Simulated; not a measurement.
AlH3O (SMILES [H][Al]([H])[OH]): methods side by side

AlH3O: 5 atoms, total charge 0, spin state singlet. As SMILES, `[H][Al]([H])[OH]`. Geometry: a GFN2-xTB relaxation, a rough one for these elements and not checked as a minimum.

```
atom    x (Å)    y (Å)    z (Å)
  Al   0.2718   0.4511  -0.1093
   H   1.7990   0.4172  -0.2214
   H  -0.4810   1.7690  -0.3118
   O  -0.5554  -0.9200   0.2267
   H  -1.0343  -1.7173   0.4158
```

Quantity: the energy change with the Al1–H2 bond stretched from 1.532 to 1.915 Å, in eV. The values are calculated.

```csv
level,kind,program,value (eV),less FCI/STO-3G,CPU time (all runs)
HF/STO-3G (restricted),Hartree–Fock,unnamed code,1.58,+0.38,0.35 s
SVWN5/STO-3G (restricted),LDA,unnamed code,1.11,-0.09,2.5 s
BLYP/STO-3G (restricted),GGA,unnamed code,1.04,-0.16,2.5 s
revPBE/STO-3G (restricted),GGA,unnamed code,1.03,-0.17,2.3 s
BHLYP/STO-3G (restricted),global hybrid,unnamed code,1.37,+0.17,3.3 s
HSE06/STO-3G (restricted),range-separated hybrid,unnamed code,1.22,+0.02,3.3 s
wB97X/STO-3G (restricted),range-separated hybrid,unnamed code,1.28,+0.08,14 s
CCSD(T)/STO-3G (restricted),coupled cluster or CI,unnamed code,1.21,+0.01,0.75 s
FCI/STO-3G,exact in the basis,unnamed code,1.20,0.00,5.9 s
```

FCI/STO-3G is exact within its basis and frozen core, so for wave-function methods in that basis the difference is their error; functionals converge differently with the basis, so for them it is only a difference. The first shape isn't each level's own minimum. The values span 1.03 to 1.58 eV. All rows use very small basis sets, so even the best lies far from the true value. Times are those of the runs behind each value, whatever else they computed, on shared processors: orders of magnitude only.

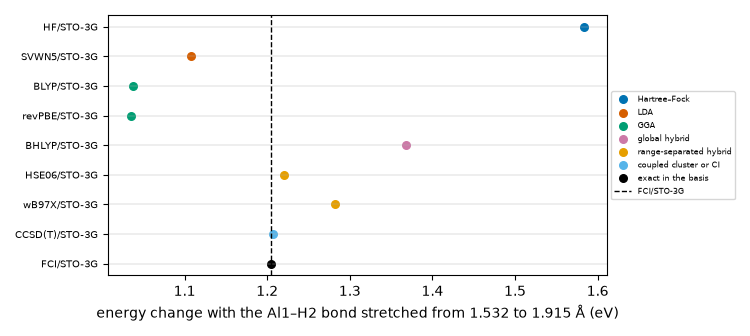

The values of the table, level by level.

Hardware used for the timed run behind this: one thread of Intel Xeon Platinum 8259CL (Skylake/Cascade Lake). The host was shared with other jobs. The program was a development build.
